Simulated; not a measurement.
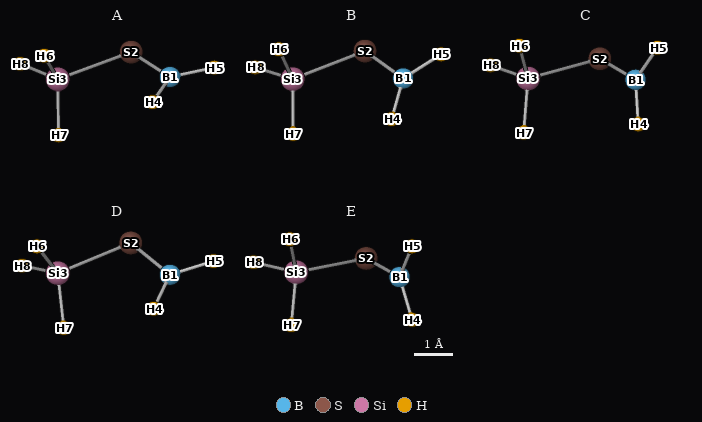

5 geometries from one relaxation of BSiH5S (coarse preliminary run), in shuffled order. A ball-and-stick model, seen at a tilt.

The start comes from a force field.

Method: RKS PBE-D4/def2-SVP. Settings: force threshold 0.03 eV/Å; at most 200 steps.

Question: Order the frames from highest to lowest energy.

Answer: E, C, B, D, A. They are steps 0, 4, 7, 9, 16, at +71.1 kJ/mol, +54.6 kJ/mol, +17.5 kJ/mol, +2.35 kJ/mol relative to the last. After 15 accepted moves (16 points after the start) the energy has fallen by 71.1 kJ/mol. The largest force component goes from 0.75 to 0.026 eV/Å. The line search rejected the trial step at point 15 of the run, counted from 0. The atom that moves furthest after the best rigid fit is H5 (1.36 Å). By element the largest moves are H 1.36 Å, S 0.40 Å, B 0.17 Å, Si 0.15 Å. Some distances before and after: S2–Si3 2.116 → 2.190 Å, B1–S2 1.844 → 1.787 Å, Si3–H8 1.476 → 1.502 Å, B1–H5 1.201 → 1.213 Å. Bond angles that change, for instance: B1–S2–Si3 90.5° → 99.9°, H4–B1–H5 115.7° → 122.1°, S2–Si3–H8 112.0° → 106.8°. Among other motions, groups turn about B1–S2 by about 85°.

Time and hardware: the run behind this (8 atoms in its input) took 19 s of wall time on 2 threads of Arm Neoverse V1. The command was `dft run in.yaml --threads 2 --pin off --events-out ev --progress --plain --max-ram 4352MiB`. The host was shared with other jobs. The program was a development build.
